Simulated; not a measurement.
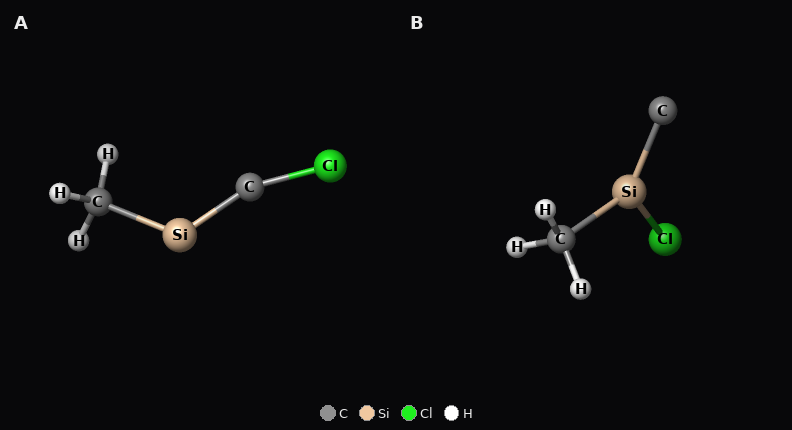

2 stationary structures of one formula. Geometries: PBE0-D4/def2-TZVP. Electronic energies: RHF-CCSD(T) (frozen core)/def2-TZVPP, without zero-point energy. No frequency run is at hand to confirm each as a minimum. Each is one conformer, not always the lowest.

Question: Which structure is the most stable?

Answer: A is lowest; B lies 0.783 eV above it (Cs).

Give E(B) − E(A) in eV at these levels too: ωB97M-V/def2-TZVPP; RHF-CCSD(T) (frozen core)/def2-TZVPP; B3LYP-D4/def2-TZVPP; PBE-D4/def2-TZVPP; r2SCAN-D4/def2-TZVPP; PBE0-D4/def2-TZVPP; PBE0-D4/def2-TZVP.

```csv
level,E(B) − E(A) (eV)
ωB97M-V/def2-TZVPP,+0.572
RHF-CCSD(T) (frozen core)/def2-TZVPP,+0.783
B3LYP-D4/def2-TZVPP,+0.797
PBE-D4/def2-TZVPP,+1.181
r2SCAN-D4/def2-TZVPP,+1.024
PBE0-D4/def2-TZVPP,+0.907
PBE0-D4/def2-TZVP,+0.908
```

Timing: 14 timed runs behind this (inputs of 7 atoms) needed 3.8 to 80 s of wall time each (median 7.8 s), on 2 threads of Intel Xeon Platinum 8259CL. The hosts were shared, and the program was a development build.
